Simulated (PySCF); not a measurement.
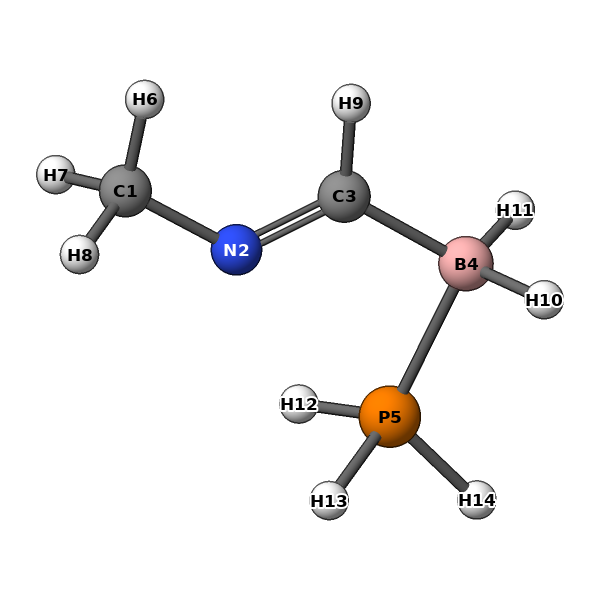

The questions are on isotropic NMR shieldings of the C atoms. Computed geometry: PBE0-D3(BJ)/def2-SVP optimisation. No frequency run is at hand to confirm it as a minimum. Method: GIAO PBE0/pcSseg-1 NMR shielding, non-relativistic, gas phase (PySCF 2.14.0).

Give the isotropic NMR shieldings of the C atoms atom by atom.

| atom | σ (ppm) |
| --- | --- |
| C1 | 131.3 |
| C3 | −13.1 |

The PBE0/pcSseg-1 NMR shielding run behind this (14 atoms in its input) took 18 s of wall time on one thread of Arm Neoverse V1, with a peak memory of 0.73 GiB. The host was shared with other jobs, which can slow a run.
